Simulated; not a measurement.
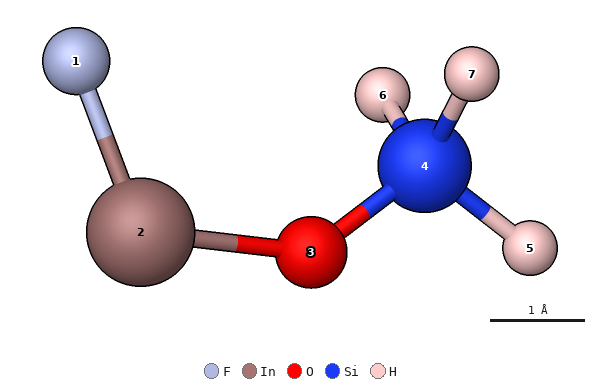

*The structure (ball-and-stick view, seen at a tilt; atoms are numbered from 1 in the order of the input). Sticks mark near contacts.*

Bond lengths as drawn: F–In 1.97 Å, H–Si 1.49 to 1.50 Å, In–O 2.00 Å and O–Si 1.66 Å.

Run report: InSiH₃OF, single-point calculation

- system: InSiH₃OF, multiplicity 2, SMILES [F][In][O][SiH3]
- method: B3LYP/def2-SVP, UKS, core potentials def2-SVP

The geometry was optimised with wB97X-V/def2-SVP.

Input
```yaml
crystal:
  periodic: [false, false, false]
  atoms:
    - {symbol: F, position_ang: [-0.166508, -2.566211, 1.827718]}
    - {symbol: In, position_ang: [-0.775168, -2.288965, -0.023728]}
    - {symbol: O, position_ang: [-0.459576, -0.474442, -0.792487]}
    - {symbol: Si, position_ang: [0.195018, 0.980402, -0.351574]}
    - {symbol: H, position_ang: [0.065915, 1.939819, -1.487549]}
    - {symbol: H, position_ang: [-0.505668, 1.560805, 0.836698]}
    - {symbol: H, position_ang: [1.645887, 0.848490, -0.009077]}
basis:
  gaussian: {orbitals: def2-SVP}
magnetization: {spin_polarized: true, initial_magnetization: 1}
hamiltonian: {xc: {name: B3LYP}}
```

Run on 1 thread of Arm Neoverse V2, 24 GiB of memory available, shared host.

Launched with:
```bash
dft run job.yaml --threads 1 --pin off --max-ram 3480MiB --events-out events.jsonl --progress --plain --runs-dir runs
```

Output
```
Functional definition: B3LYP
  name "B3LYP"
  parameter a0 = 0.2
  parameter ax = 0.72
  parameter ac = 0.81
  exchange = (1 - a0 - ax)*slater_x + ax*b88_x + a0*exact_x
  correlation = (1 - ac)*vwn_rpa_c + ac*lyp_c
911 factors; integrals over basis functions are off by at most 1.2e-3 eV
mean field evaluation 1: about -17852.4323 eV, gradient 4.9e1 eV
mean field evaluation 2: about -17771.2004 eV, gradient 1.3e2 eV
mean field evaluation 4: about -17860.4071 eV, gradient 1.7e1 eV
mean field evaluation 8: about -17861.4520 eV, gradient 5.4e-1 eV
mean field evaluation 16: about -17861.4536 eV, gradient 2.4e-4 eV
mean field -17861.45355325 eV, -656.3963111538 hartree, gradient 2.6e-5 eV, S^2 0.752469; 0 other end points of the search recorded, 0 dependent functions left out
reference -17861.45382541 eV, -656.3963211557 hartree; 28, 27 occupied and 59, 60 virtual orbitals, 911 factors
Total energy: -17861.45382541 eV, -656.3963211557 hartree
```

Summary

```tsv
quantity	value
outcome	converged
total energy	−656.396321 hartree
basis functions	87
⟨S²⟩	0.752
SCF solution under orbital rotations	stable
wall time	5.4 s
peak memory	0.23 GiB
```
